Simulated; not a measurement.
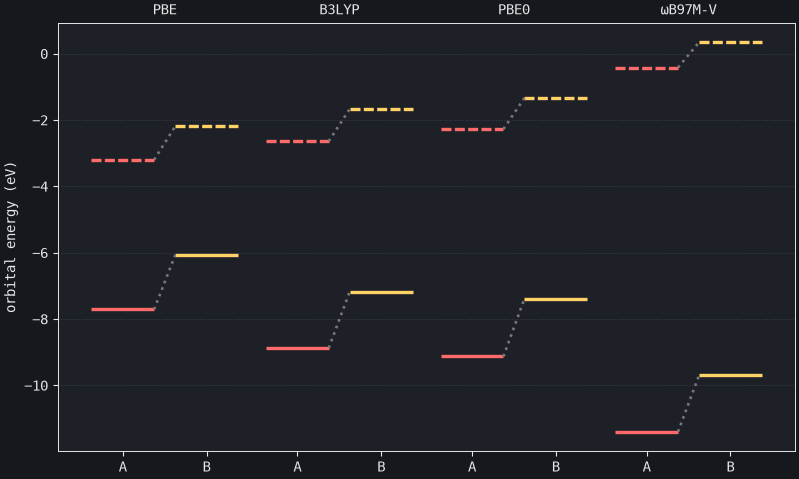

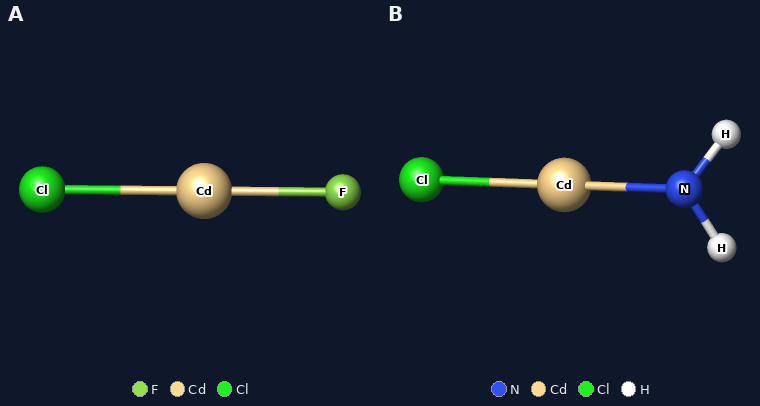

One change: A, CdClF (SMILES [F][Cd][Cl]), becomes B, CdNH₂Cl (SMILES [NH2][Cd][Cl]). F on Cd is replaced by NH₂. HOMO (solid) and LUMO (dashed) computed in def2-TZVPP at PBE0-D4/def2-TZVP geometries, both minima by their frequencies, gas phase. Empty levels above zero depend strongly on the basis.

What does the change do to HOMO and LUMO?

Answer. PBE: the HOMO rises by 1.63 eV, the LUMO rises by 1.00 eV, and the separation goes from 4.51 to 3.88 eV. B3LYP: the HOMO rises by 1.70 eV, the LUMO rises by 0.97 eV, and the separation goes from 6.23 to 5.51 eV. PBE0: the HOMO rises by 1.74 eV, the LUMO rises by 0.94 eV, and the separation goes from 6.86 to 6.06 eV. ωB97M-V: the HOMO rises by 1.70 eV, the LUMO rises by 0.76 eV, and the separation goes from 10.98 to 10.04 eV.

Do the functionals agree on the effect?

Answer. They agree on the direction for both levels; the HOMO shift lies between 1.63 and 1.74 eV and the LUMO shift between 0.76 and 1.00 eV, while the separations themselves differ by up to 6.5 eV between functionals.

Note: core potentials past krypton.
